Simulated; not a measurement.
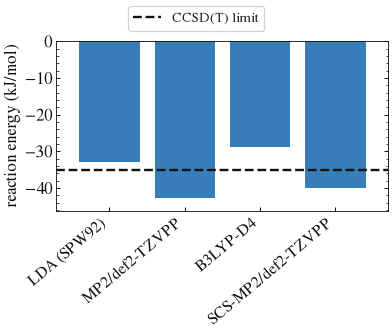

Electronic reaction energy of BSiHClF₃ (F[Si](F)(F)BCl) + CH₄S (CS) → CH₄BClS (SCBCl) + SiHF₃ (F[SiH](F)F) (SMILES in brackets) at several levels (functionals in def2-TZVPP unless a basis is named), isolated molecules at PBE0-D4 triple-zeta geometries, minima by their frequencies, no zero-point or thermal terms. The line is frozen-core CCSD(T) at the basis limit (MP2 extrapolated from triple and quadruple zeta, plus CCSD(T) less MP2 in a smaller set). The distance of MP2/def2-TZVPP and SCS-MP2/def2-TZVPP to the limit includes basis error.

### Which level comes closest to the line (CCSD(T) limit), and which misses most?

Closest LDA (SPW92) (−32.9 kJ/mol), against −35.2 kJ/mol; farthest MP2/def2-TZVPP (−42.8 kJ/mol).

### Give the values.

| level | kJ/mol | less CCSD(T) limit |
| --- | --- | --- |
| LDA (SPW92) | −32.9 | 2.3 |
| MP2/def2-TZVPP | −42.8 | −7.6 |
| B3LYP-D4 | −29.0 | 6.3 |
| SCS-MP2/def2-TZVPP | −40.1 | −4.8 |
| CCSD(T) limit | −35.2 | 0.0 |

Note: one conformer of each flexible molecule.
